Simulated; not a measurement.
**Band gap of MoS2/WS2 (heterobilayer) from density functionals to GW**

Wanted: a ladder of band gaps for MoS2/WS2 (heterobilayer), cheapest first.

Program: an electronic-structure code. Level of theory: density functionals, hybrids and G0W0, plane waves, PAW. Results are calculated unless marked as measured.

## (1) Starting point

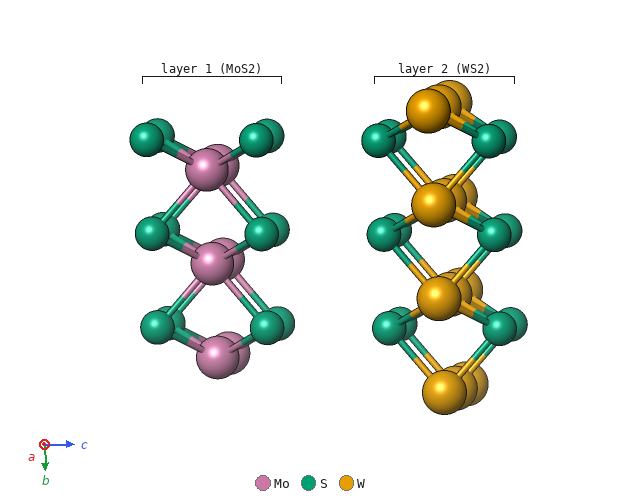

The cell as given, from the side, with the c axis across the page (molybdenum pink, sulfur teal, tungsten orange). 2×3×1 cells are drawn. Bonds to atoms that aren't drawn are left out. Some periodic images of atoms are drawn too.

The cell holds 6 atoms: 1 Mo, 4 S and 1 W. Its edges and angles: a = 3.155 Å, b = 3.155 Å, c = 42.800 Å, α = 90.0°, β = 90.0°, γ = 120.0°. Regions: layer 1 (MoS2), 3 atoms (1 Mo and 2 S); layer 2 (WS2), 3 atoms (1 W and 2 S). Vacuum lies along c.

The structure was relaxed with PBE-D3(BJ). At the settings of the band run the largest force is still 0.11 eV/Å. The runs that relaxed it are not among those shown. Spin-orbit coupling is left out unless a step names it. The default PAW set here is soft_2. Its files were made with PBE. The Coulomb interaction is cut off across the vacuum.

## (2) PBE on the 9×9×1 mesh

Levels along a band path, at the cheap level, show where the edges lie and whether the meshes to come will hold them.

This step: DFT, PBE, plane waves, PAW.

Input file input.yaml:

```yaml
crystal:
  lattice:
    - [3.1545418407, 0.0, 0.0]
    - [-1.5772709203, 2.7319133713, 0.0]
    - [0.0, 0.0, 42.8]
  atoms:
    - { symbol: Mo, position: [0.3333333333, 0.6666666667, 0.4223355719] }
    - { symbol: S, position: [0.6666666667, 0.3333333333, 0.4589079125] }
    - { symbol: S, position: [0.6666666667, 0.3333333333, 0.3857211132] }
    - { symbol: W, position: [0.0, 0.0, 0.5774157734] }
    - { symbol: S, position: [0.6666666667, 0.3333333333, 0.6142788868] }
    - { symbol: S, position: [0.6666666667, 0.3333333333, 0.5405943044] }
  periodic: [true, true, false]
kpoints:
  mp_grid: { grid: [9, 9, 1] }
  band_path:
    path:
      - [0, 0, 0]
      - [0.5, 0, 0]
      - [0.3333333333333, 0.3333333333333, 0]
      - [0, 0, 0]
    npoints: 6
hamiltonian:
  xc: pbe
scf:
  occupations: { method: fermi_dirac, width: 0.02 }
  n_extra_bands: 6
output:
  eigenvalues: true
  forces: true
  stress: true
  write_density: true
  write_potential: true
  elf: true
  volumetric_format: npy
```

Started as:

```sh
$ dft run input.yaml --threads 3 --pin off --max-ram 64512MiB --backend cuda --events-out ev --progress --plain --runs-dir out --devices 1 --max-vram 24GiB  # rebuilt from the run's record
```

Numbers of over 12 decimals in the logs are rounded to 6 here.

Output:

```text
scf.n_extra_bands = 6 over 26 filled bands (N_el = 52.0): the run solves 32 bands
GPUs: using 1 of 1 available (devices: 1).
Engine: dft, x86_64-unknown-linux-gnu
Pseudopotentials: kind: paw
Pseudopotential: Mo, paw, valence charge 14, recommended cutoff 420 eV (normal), Mo.paw
Pseudopotential: S, paw, valence charge 6, recommended cutoff 420 eV (normal), S.paw
Pseudopotential: W, paw, valence charge 14, recommended cutoff 420 eV (normal), W.paw
Functional definition: PBE
  parameter kappa = 0.804
  parameter beta = 0.066725
  exchange = pbe_x(kappa = kappa, mu = beta*pi^2/3)
  correlation = pbe_c(beta = beta)
device memory: the entry about to start is reckoned to put 3.1 GiB on a device that reports 43.9 GiB free (of which the cap on the GPU budget leaves the run 24.0 GiB)
GPU FFT provider: cuFFT
GPU libraries: cuBLAS 13.8.2, cuFFT 12.4.0, cuSOLVER 12.3.4
Crystal: 6 atoms, lattice volume = 368.848 Å³
Basis set: ecut = 420 eV, 7127 PW (Γ), exchange–correlation on 48×48×576 points (8 copies of the dense FFT grid, shifted against one another)
Bands: 32, of which v1, the nominal top of the filled ones, is band 26 counted from 1 (25 counted from 0)
Symmetry: 6 space group operations
Space group: P3m1 (ITA 156), of the structure as read, at distance tolerance 7.2e-5 Å
k-points: 12 of 81 (time reversal used)
Non-local potential: Mo, projectors of the file, l = 0: 3, l = 1: 2, l = 2: 2, l = 3: 1
Non-local potential: S, projectors of the file, l = 0: 2, l = 1: 2, l = 2: 2
Non-local potential: W, projectors of the file, l = 0: 3, l = 1: 2, l = 2: 2, l = 3: 1
PAW form: soft (Blöchl's): semilocal exchange-correlation on the pseudo side does not see the compensation charge
PAW one-centre angular grid: Mo, 590 points (default); XC on 64 Gauss nodes
PAW one-centre angular grid: S, 110 points (default); XC on 64 Gauss nodes
PAW one-centre angular grid: W, 590 points (default); XC on 64 Gauss nodes
Initial density: superposition of atomic densities (neutral atoms: chi_scale 0, normalization atom), corrected by the library's trained network
Initial wavefunctions: pseudopotential atomic-orbital guess
GPU buffer pool allocated for 165888 grid points (all kernels)
GPU transforms: local potential and band sums: pruned to the plane-wave sphere, on 24×24×288
Functional: x = pbe(κ = 0.804, μ = 0.219515), c = pbe(β = 0.066725)
SCF iter   1: F=—  HF=-18954.179643 eV  |F-HF|=—  |Δ(HF+E_count)|=         —  Δρ=3.15e-3  dr2=6.08e-2  ethr=1.77e-3  ⟨swp⟩=17.3  Hψ=3172  notcnv=0
preconditioner: auto → Resta (q_TF=auto, 1.968 Å⁻¹)  ε∞=3.1  [insulator: Δε(μ)=1.537 eV  Ē_g=8.063 eV  σ=0.020 eV  W_gap=1.00  n_scr=26 (ndim 8)  ℏωp=11.6 eV  f_vac=0.685  D(μ)=0.00/eV (n_scr^D=0)  ε∞_Penn≈3.1  vacuum switching on, ρ_ref=4.7e-3 e/Å³]
SCF iter   2: F=—  HF=-18954.188544 eV  |F-HF|=—  |Δ(HF+E_count)|=   8.90e-3  Δρ=2.05e-3  dr2=4.09e-2  ethr=1.17e-4  ⟨swp⟩=4.6  Hψ=1061  notcnv=0
SCF iter   3: F=—  HF=-18954.186042 eV  |F-HF|=—  |Δ(HF+E_count)|=   2.50e-3  Δρ=1.27e-3  dr2=2.91e-3  ethr=7.87e-5  ⟨swp⟩=3.6  Hψ=695  notcnv=0
SCF iter   4: F=—  HF=-18954.189648 eV  |F-HF|=—  |Δ(HF+E_count)|=   3.61e-3  Δρ=6.09e-4  dr2=3.19e-3  ethr=5.60e-6  ⟨swp⟩=3.6  Hψ=972  notcnv=0
SCF iter   5: F=—  HF=-18954.189689 eV  |F-HF|=—  |Δ(HF+E_count)|=   4.13e-5  Δρ=1.61e-4  dr2=2.70e-4  ethr=5.60e-6  ⟨swp⟩=2.8  Hψ=595  notcnv=0
SCF iter   6: F=—  HF=-18954.189675 eV  |F-HF|=—  |Δ(HF+E_count)|=   1.36e-5  Δρ=7.53e-5  dr2=1.02e-4  ethr=5.20e-7  ⟨swp⟩=2.9  Hψ=836  notcnv=0  defer=2
SCF iter   7: F=—  HF=-18954.189708 eV  |F-HF|=—  |Δ(HF+E_count)|=   3.26e-5  Δρ=5.53e-5  dr2=4.44e-5  ethr=1.96e-7  ⟨swp⟩=3.0  Hψ=693  notcnv=0  defer=2
SCF iter   8: F=—  HF=-18954.189957 eV  |F-HF|=—  |Δ(HF+E_count)|=   2.49e-4  Δρ=2.26e-5  dr2=4.89e-6  ethr=8.53e-8  ⟨swp⟩=2.8  Hψ=594  notcnv=0  defer=2
SCF iter   9: F=—  HF=-18954.189957 eV  |F-HF|=—  |Δ(HF+E_count)|=   3.71e-7  Δρ=8.93e-6  dr2=8.29e-7  ethr=9.40e-9  ⟨swp⟩=3.2  Hψ=742  notcnv=0  defer=2
SCF iter  10: F=-18954.189957 eV  HF=-18954.189957 eV  |F-HF|=5.74e-9  |Δ(HF+E_count)|=   2.51e-8  Δρ=2.00e-6  dr2=2.61e-8  ethr=1.92e-10  ⟨swp⟩=21.2  Hψ=5191  notcnv=0
SCF 1 converged in 10 iterations: F = -18954.189957 eV  dr2 = 2.61e-8
[...]
device memory: the entry about to start is reckoned to put 2.7 GiB on a device that reports 43.9 GiB free (of which the cap on the GPU budget leaves the run 24.0 GiB)
NSCF: frozen V_eff on 19 k-points, pencils in batches of 32, up to order 144
SCF converged after 10 iterations
Free energy (F): -18954.189957 eV
Harris-Foulkes:  -18954.189957 eV  (|F-HF|=5.74e-9)
Internal energy: -18954.189957 eV  (E = F + TS)
E sigma→0 (E₀):  -18954.189957 eV
Fermi energy:    -4.864632 eV
--- Per-component energies (eV) ---
  E_band       = -1198.233365
  E_kinetic    = 1323.185807
  E_local      = -192540.193361  (includes V_loc(G=0)·N_el)
  E_nonlocal   = 256.529504
  E_hartree    = 95435.555199
  E_xc         = -840.954556
  E_vxc        = -820.386818  (∫ρ·V_xc dr)
  E_paw        = -14164.707654  (= ΣΔE_a)
  E_vpaw       = -288.487307  (= ΣTr[D̂ρ^β])
  E_aug_tail   = -0.000023  (compensation charges beyond the density's cutoff)
  E_ewald      = 91576.395128
  E_smearing   = -0.000000  (= −TS)
  E_closure    = 0.000000  (closes the sum)
  Σ components = -18954.189957   (vs F -18954.189957, Δ=0.00e0)
--- Forces (eV/Å), atoms counted from 1 ---
  atom   1  Mo    -0.00000000    -0.00000000    -0.05471308
  atom   2  S     -0.00000000    -0.00000000     0.00655897
  atom   3  S     -0.00000000    -0.00000000    -0.11270267
  atom   4  W     -0.00000000    -0.00000000     0.05762795
  atom   5  S      0.00000000     0.00000000     0.10859458
  atom   6  S      0.00000000     0.00000000    -0.00537680
  max |Σ_I F_I| component: 1.11e-5 eV/Å
--- 2D stress c σ (N/m, compression-positive) ---
        4.119453       0.000000       0.000000
        0.000000       4.119453       0.000000
        0.000000       0.000000       0.000000
  P = ½ c Tr σ = 4.1195 N/m
--- Band table (eV; the first three rows and the last of 12) ---
[... rows of the band table ...]
```

The job ended after 4 s (1 × NVIDIA H100 80GB HBM3 (shared by 3 runs) with 3 threads of AMD EPYC 7R13 (Zen 3), shared host; peak memory 1.1 GiB).

Reading the cycles: dr2 is the Hartree energy of the density residual (eV), the measure of convergence; HF is the Harris–Foulkes estimate of the energy, which meets the free energy F at convergence.

Numbers from this step:

| Item | Value |
| --- | --- |
| filled bands | 26 |
| gap | 1.429 eV |
| valence top at | Γ |
| conduction bottom at | K |
| least direct gap | 1.551 eV |
| cell height | 42.8 Å |
| thickness between outer atoms | 9.782 Å |
| ionisation potential (top face) | 5.563 eV |
| electron affinity (top face) | 4.134 eV |

The gap is indirect, with the least direct gap 0.12 eV higher.

## (3) PBE+SOC on the 9×9×1 mesh

Spin-orbit coupling can split or shift the edges; a non-collinear run measures by how much.

This step: DFT, PBE with spin-orbit coupling, plane waves, PAW.

input.yaml, the sections that differ from step 2:

```yaml
kpoints:
  mp_grid: { grid: [9, 9, 1] }
  band_path:
    path: [[0.0, 0.0, 0.0], [0.5, 0.0, 0.0], [0.3333333333, 0.3333333333, 0.0]]
    npoints: 1
scf:
  occupations: { method: fixed }
  n_extra_bands: 12
magnetization:
  noncollinear: true
  spin_orbit: true
output:
  eigenvalues: true
  forces: true
  stress: true
# crystal, hamiltonian: as in step 2
```

Output:

```text
[...]
GPUs: using 1 of 1 available (devices: 1).
[...]
non-collinear run that drives no moment, with spin-orbit: no starting moment large enough to seed its density (crystal.atoms[].spin), no starting occupations that ask for one, no magnetisation constraint and no magnetic field, so the semilocal B_xc is pinned to zero
[...]
GPU FFT provider: cuFFT
GPU libraries: cuBLAS 13.8.2, cuFFT 12.4.0, cuSOLVER 12.3.4
Crystal: 6 atoms, lattice volume = 368.848 Å³
Basis set: ecut = 420 eV, 7127 PW (Γ), exchange–correlation on 48×48×576 points (8 copies of the dense FFT grid, shifted against one another)
Bands: 64, of which v1, the nominal top of the filled ones, is band 52 counted from 1 (51 counted from 0)
Symmetry: 6 space group operations + 6 with time reversal
[...]
k-points: 12 of 81 (time reversal used)
[...]
site 4: m = (+0.0000, +0.0000, +0.0000) μB, |m| = 0.0000 μB  (R = 0.99 Å)
  site 5: m = (+0.0000, +0.0000, +0.0000) μB, |m| = 0.0000 μB  (R = 0.99 Å)
Free energy (F): -18979.974610 eV
[...]
Internal energy: -18979.974610 eV  (E = F + TS)
E sigma→0 (E₀):  -18979.974610 eV
Fermi energy:    -5.476719 eV
[...]
--- Forces (eV/Å), atoms counted from 1 ---
  atom   1  Mo    -0.00000000    -0.00000000    -0.05460759
  atom   2  S     -0.00000000    -0.00000000     0.00793707
  atom   3  S     -0.00000000    -0.00000000    -0.11368958
  atom   4  W     -0.00000000    -0.00000000     0.05743864
  atom   5  S      0.00000000     0.00000000     0.10530849
  atom   6  S     -0.00000000     0.00000000    -0.00240171
  max |Σ_I F_I| component: 1.47e-5 eV/Å
--- 2D stress c σ (N/m, compression-positive) ---
        4.069681       0.000000       0.000000
        0.000000       4.069681       0.000000
        0.000000       0.000000       0.000000
  P = ½ c Tr σ = 4.0697 N/m
--- Band table (eV; the first three rows and the last of 12) ---
[... rows of the band table ...]
[key lines of the parts left out:]
SCF converged after 14 iterations
Magnetization: |M| = 0.0000 μB,  M = (+0.0000, +0.0000, +0.0000) μB
```

Wall time 8.1 s (1 × NVIDIA H100 80GB HBM3 (shared by 3 runs) with 3 threads); peak memory 1.1 GiB; 13 s of CPU time.

This step gave:

```
gap                             : 1.331 eV
valence top at                  : K
conduction bottom at            : K
least direct gap                : 1.331 eV
cell height                     : 42.8 Å
thickness between outer atoms   : 9.782 Å
ionisation potential (top face) : 5.467 eV
electron affinity (top face)    : 4.137 eV
```

The gap stands −0.10 eV against PBE, and the valence top moves to (0.333, 0.333, 0.000).

## (4) HSE06 on the 9×9×1 mesh

The screened hybrid is the usual rung above semilocal functionals: a quarter of exact exchange, cut off beyond a few ångström.

This step: DFT, HSE06, plane waves, PAW.

input.yaml, as its differences from that of step 3:

```diff
@@ -19,12 +19,11 @@
 hamiltonian:
-  xc: pbe
+  xc: hse06
 scf:
   occupations: { method: fixed }
-  n_extra_bands: 12
-magnetization:
-  noncollinear: true
-  spin_orbit: true
+  n_extra_bands: 6
 output:
   eigenvalues: true
-  forces: true
-  stress: true
+  write_density: true
+  write_potential: true
+  elf: true
+  volumetric_format: npy
```

Output:

```text
[...]
GPUs: using 1 of 1 available (devices: 1).
[...]
davidson cushion auto → on  (no smearing: the cushion is to keep the highest requested band from converging to the state above it; pin scf.eigensolver.cushion to override)
[...]
GPU FFT provider: cuFFT
GPU libraries: cuBLAS 13.8.2, cuFFT 12.4.0, cuSOLVER 12.3.4
Crystal: 6 atoms, lattice volume = 368.848 Å³
Basis set: ecut = 420 eV, 7127 PW (Γ)
[...]
Free energy (F): -18959.249712 eV
Frozen-core exchange: fock
[...]
Internal energy: -18959.249712 eV  (E = F + TS)
E sigma→0 (E₀):  -18959.249712 eV
Fermi energy:    -6.009227 eV
[...]
--- Band table (eV; the first three rows and the last of 12) ---
[... rows of the band table ...]
  the weakly bound empty levels are not read free of the cell's end (exact_exchange)
```

Run time: 29 s. Hardware: 1 × NVIDIA H100 80GB HBM3 (shared by 3 runs) with 3 threads; peak memory 2 GiB; 49 s of CPU time.

This step gave:

```
gap                             : 1.911 eV
valence top at                  : Γ
conduction bottom at            : K
least direct gap                : 1.999 eV
ionisation potential (top face) : 6.004 eV
electron affinity (top face)    : 4.092 eV
```

The gap stands +0.48 eV against PBE.

## (5) G0W0@PBE, 9×9×1 mesh, 599 empty bands, screening to 80 eV

G0W0 replaces the xc potential by the self-energy, built once from these orbitals. Only a window of levels is corrected, while the sums run over the empty bands that the input names.

This step: G0W0 on PBE, plane waves, PAW.

input.yaml, as its differences from that of step 4:

```diff
@@ -15,15 +15,12 @@
   mp_grid: { grid: [9, 9, 1] }
-  band_path:
-    path: [[0.0, 0.0, 0.0], [0.5, 0.0, 0.0], [0.3333333333, 0.3333333333, 0.0]]
-    npoints: 1
 hamiltonian:
-  xc: hse06
+  xc: pbe
 scf:
   occupations: { method: fixed }
-  n_extra_bands: 6
-output:
-  eigenvalues: true
-  write_density: true
-  write_potential: true
-  elf: true
-  volumetric_format: npy
+  convergence: { dr2_threshold: 1.0e-10 }
+gw:
+  n_empty_bands: 599
+  ecut_chi: 80.0
+  qp_bands: [v2, c2]
+  qp_kpoints: band_edges
+  screening: { model: contour_deformation }
```

Output:

```text
GPUs: using 1 of 1 available (devices: 1).
[...]
GPU FFT provider: cuFFT
GPU libraries: cuBLAS 13.8.2, cuFFT 12.4.0, cuSOLVER 12.3.4
Crystal: 6 atoms, lattice volume = 368.848 Å³
Basis set: ecut = 420 eV, 7127 PW (Γ)
Bands: 32, of which v1, the nominal top of the filled ones, is band 26 counted from 1 (25 counted from 0)
[... 1 set-up line as in the run before ...]
[...]
k-points: 12 of 81 (time reversal used)
[...]
1    28     -3.2793   -13.7142    -4.0854   -18.4864  0.7326    -2.5803    -2.5925  root
[...]
11    25     -5.9169   -19.2545     0.4616   -18.8599  0.7299    -5.8499    -5.8499  root
    11    26     -5.6946   -18.8241     0.5218   -18.1462  0.7471    -5.8512    -5.8508  root
    11    27     -4.1431   -16.2034    -3.6594   -20.5766  0.7263    -3.4182    -3.4295  root
    11    28     -3.7533   -15.8531    -3.5577   -19.9388  0.7471    -3.2200    -3.2253  root
[key lines of the parts left out:]
SCF converged after 15 iterations
Free energy (F): -18954.189994 eV
Fermi energy:    -5.571919 eV
```

The job ended after 75 s (1 × NVIDIA H100 80GB HBM3 (shared by 3 runs) with 3 threads; peak memory 3 GiB; 2.1 min of CPU time).

Numbers from this step:

```
bands summed                                 : 625
plane waves in the screening matrix          : 567
G0W0 gap on the mesh                         : 2.261 eV
k of the valence top                         : 0, 0, 0
k of the conduction bottom                   : 0.3333, 0.3333, 0
starting gap on the mesh                     : 1.429 eV
least direct G0W0 gap on the computed points : 2.420 eV
```

The gap on the mesh goes from 1.43 eV to 2.26 eV, a correction of +0.83 eV. Between the two edge states, bare exchange in place of the xc potential would open the gap by 5.29 eV, and correlation takes back 4.46 eV.

## (6) Gap and cost by level

Times are wall times on 1 × NVIDIA H100 80GB HBM3 (shared by 3 runs) with 3 threads of AMD EPYC 7R13 (Zen 3), shared host, good to a factor of about two. G0W0 rows are gaps on the mesh, lowered by the amount that the mesh misses the start's edges, a rough step that assumes the same correction there, and left as they are where G0W0 moved an edge. Each GW time includes its own self-consistent start, and the row with a band path holds that path's cost.

| level | mesh | empty bands, cutoff | gap (eV) | least direct gap (eV) | time |
| --- | --- | --- | --- | --- | --- |
| PBE | 9×9×1 | - | 1.43 | 1.55 | 4 s |
| PBE+SOC | 9×9×1 | - | 1.33 | 1.33 | 8.1 s |
| HSE06 | 9×9×1 | - | 1.91 | 2.00 | 29 s |
| G0W0@PBE | 9×9×1 | 599, 80 eV | 2.26 | - | 75 s |

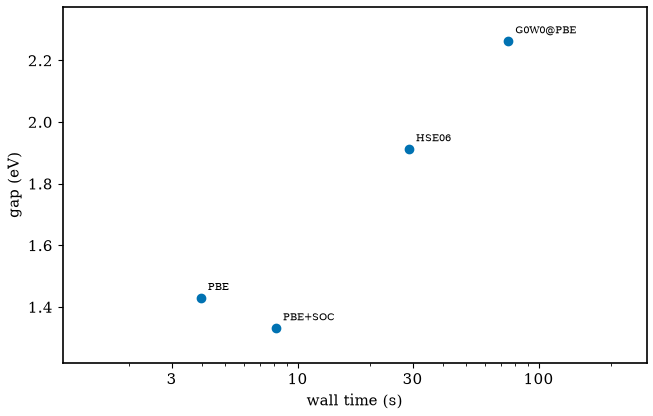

Gap against wall time for each level.

## (7) Results

```yaml
pbe: 1.43 eV
pbe_soc: 1.33 eV
hse06: 1.91 eV
g0w0_pbe: 2.26 eV (625 bands)
how_g0w0_is_read: gap on the mesh, lowered by the amount that the mesh misses the start's edges, a rough step that assumes the same correction there
known_limits: not at the basis limit; coarse mesh for a sheet; no spin-orbit coupling
```

No functional comes within 0.25 eV of G0W0@PBE. Of the functionals, HSE06 lies nearest G0W0@PBE (−0.35 eV), at 0.39 times its time. Spin-orbit coupling changes the PBE gap by −0.10 eV; only rows marked SOC hold it. Bands and cutoff are finite, so the gap is not at the basis limit. The miss can reach some tenths of an eV and take either sign; the mesh is an error of its own. The mesh in the plane is coarse for a sheet; gap and any exciton binding can still move on denser ones.

[Paths, hosts, dates, memory and timing lines, banners, echoed tables and standing remarks are left out of the program output.]

[Logs are printed without paths, hosts, clocks, repeated set-up lines and the standing remarks that a program may print on its own settings, such as how far it seeks lower states.]

[Runs of the session that timed out or met a known fault of the program may be left out.]

[Cells called generated may have been cut or substituted from an entry of the Crystallography Open Database or the Materials Project.]

[Hosts, paths, dates, database ids (printed as entryN), source tags and the programs' standing remarks are cut or masked in the printed files.]
